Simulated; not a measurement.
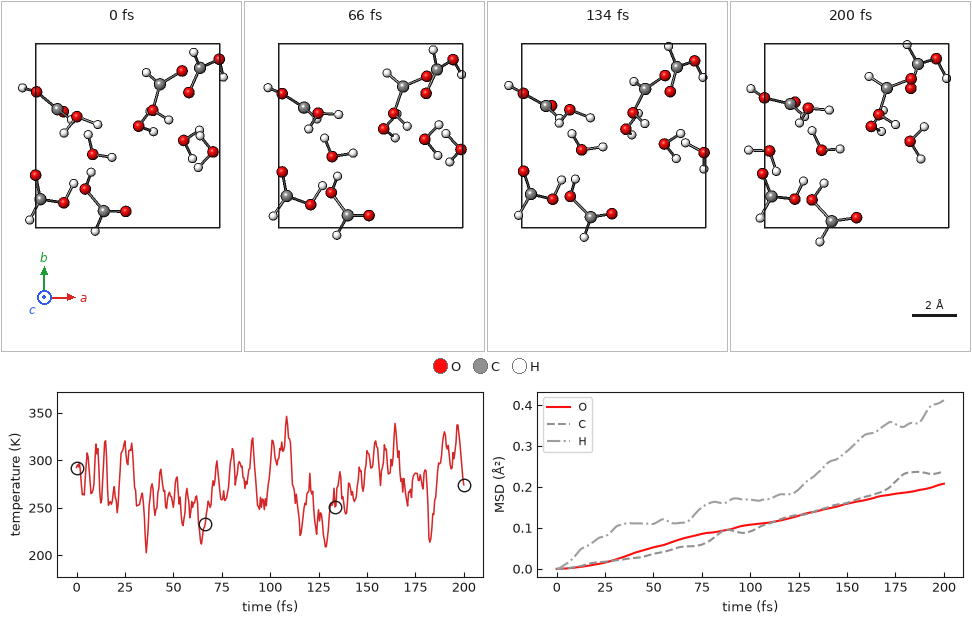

Molecular dynamics of a periodic cell with 5 HCOOH + 5 H2O at 0.88 g/cm³, 200 fs long. It starts from the last geometry of an earlier run, with fresh velocities. Frames and the history of the run. A ball-and-stick model of the simulation cell, seen along the c axis. Atoms that leave the cell re-enter on the other side.

Method: DFT PBEsol, scalar-relativistic, plane waves, PAW. Set-up: plane-wave cutoff 420 eV; k-point mesh 1 × 1 × 1; Fermi-Dirac smearing 0.05 eV; Langevin thermostat (NVT); set temperature 300 K; time step 0.5 fs; friction 0.02 per fs.

What happens in this trajectory?

The mean temperature in the second half is 280 K (standard deviation 30 K). The potential energy still changes at the end, so equilibrium isn't shown. The potential energy in the second half lies on average 3.9 meV per atom below the first frame. In the second half of the run the atoms are, in the root-mean-square, this far from where they began (common drift taken out): H 0.53 Å, C 0.41 Å, O 0.40 Å. The heavy atoms stay within a fraction of a molecule's size of their starting places; so short a run doesn't tell a liquid from a solid.

Limits of the set-up: the periodic images lie only 8.5 Å apart, so the values are limited by the cell's size.

The run took 12 min on 1 thread of AMD EPYC 9R45 (Zen 5) (shared host), peak memory 0.69 GiB.
